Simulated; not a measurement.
# A thicker film of SrO (001) from two thinner ones

In a field along its normal an insulating film takes a dipole p. Written as a length, p/(ε₀AE), it should grow by 1 − 1/ε for each ångström added.

Set-up. Plane waves with PAW datasets (the program's set soft_2), LDA; rocksalt films relaxed at a bulk in-plane lattice constant near the measured one, then held in weak fields of both signs with a dipole correction (A is the cell's area, E the outer field).

```
    run  distance between the outer atoms (Å)  p/(ε₀AE) (Å)
3 units                                 4.948         6.659
5 units                                 9.971        10.406
8 units                                17.499             ?
```

**Question.** What value belongs in the row marked “?”, and how far can the other rows tell?

Two rows fix a line: slope = (10.406 − 6.659) / (9.971 − 4.948) = 0.7460, intercept 2.9677. That slope means ε = 1/(1 − 0.7460) = 3.94. At 17.499 it gives 0.7460 × 17.499 + 2.9677 = 16.022 Å, beyond the rows fitted. Rounding of the rows alone allows about ±0.003 Å there; two rows can't show whether the line holds.

The run itself gives 15.994 Å: a miss of −0.028 Å, or 0.2 % of the value. The length is met to within 1 %, though ε is more sensitive than the length: the two thickest films give ε = 3.88.

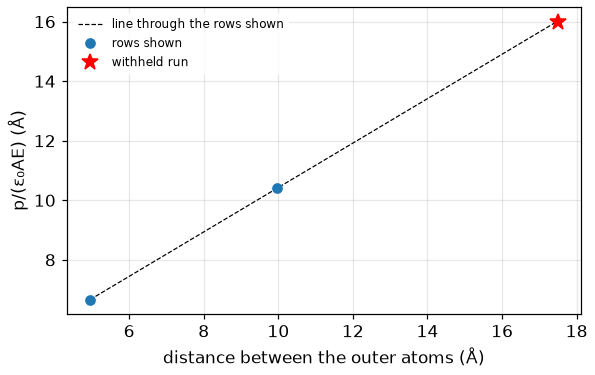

The fit and the withheld run.

**Limits.** This is the electronic response alone. A unit is one step of the cut along the normal (a plane, a pair of planes or a cell), and the layers relax along it, away from their bulk spacing where the functional's lattice constant differs from the one held.

Wall times in the study that this comes from, which may hold more runs than are used here (LDA, SrO, k-mesh 8×8×1, cutoff 420 eV), all on 4 threads of Arm Neoverse V1, shared host:

| run | atoms | runs | wall time |
| --- | --- | --- | --- |
| relaxation of atoms | 6 | 3 | 14 to 16 s each |
| SCF | 6 | 3 | 4.4 to 5.6 s each |
| relaxation of atoms | 10 | 3 | 32 to 38 s each |
| SCF | 10 | 3 | 10 to 12 s each |
| relaxation of atoms | 16 | 3 | 92 to 98 s each |
| SCF and DOS | 16 | 1 | 26 s |
| SCF | 16 | 2 | 31 s each |

[Logs are printed without paths, hosts, clocks, repeated set-up lines and the standing remarks that a program may print on its own settings, such as how far it seeks lower states.]
